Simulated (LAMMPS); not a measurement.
# From melt to solid: amorphous HgSe₀.₂₄S₀.₇₆

66 atoms are held at 2500 K as a melt and then, over the shaded 66.7 ps, cooled to 500 K at 30 K/ps at fixed volume, with the Stillinger–Weber potential of Zhou and co-workers (2013) in LAMMPS; the cell has 7.67 g/cm³. Dots are single snapshots, and so few atoms make the temperature jump about.

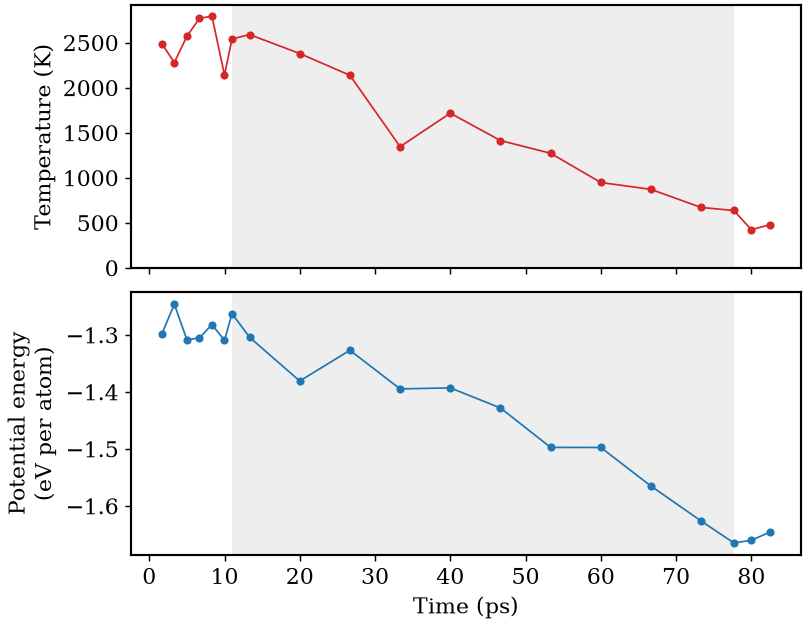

From the melt to the end the potential energy falls by 0.36 eV per atom. Atoms that swing about fixed places lose 3/2 k_B of it for each kelvin, 0.27 eV from the mean 2565 K of the melt to 454 K; the other 0.09 eV goes with the change of structure, and with the wider swings of a melt. 30 K/ps is 3 × 10¹³ K/s, far faster than bulk samples can be quenched.

Unless a measurement is named, the values are calculated.

Measured cost: 12 s on 1 thread of Arm Neoverse V1, shared host (LAMMPS, preparing the cell, Hg33Se8S25, 66 atoms).
